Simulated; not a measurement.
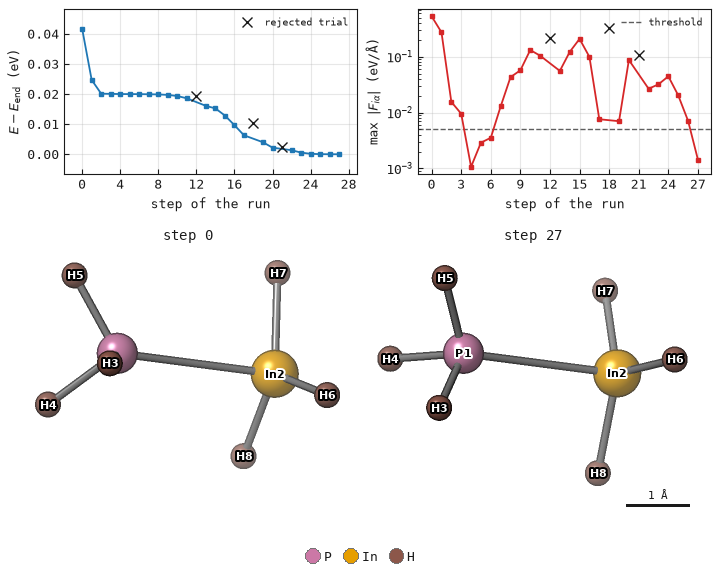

First and last geometry of a relaxation of InPH$_{6}$, with the history of the run. The picture is a ball-and-stick view, seen at a tilt.

The start comes from PBE-D4/def2-SVP.

These are results of an electronic-structure code, RKS PBE0-D4/def2-TZVP, not measurements. (force threshold 0.005 eV/Å; at most 150 steps)

**Read the history and describe the run.**

It converged. The largest moves after the best rigid fit, 0.85 Å, are those of H3, H4 and H5. Largest moves by element: H 0.85 Å, In 0.05 Å, P 0.02 Å. Some distances before and after: P1–In2 2.844 → 2.782 Å, P1–H3 1.431 → 1.411 Å, In2–H6 1.750 → 1.731 Å. Among other motions, groups turn about P1–In2 by about 60°. After 24 accepted moves (27 points after the start) the energy has fallen by 0.042 eV. The largest force component goes from 0.53 to 0.0014 eV/Å. The line search rejected the trial steps at points 12, 18, 21 of the run, counted from 0. The forces were under the threshold at step 4 (counted from 0), but the run went on from there.

Time and hardware: the PBE0-D4/def2-TZVP relaxation behind this (8 atoms in its input) took 69 s on 2 threads (processor not recorded). The program was a development build.
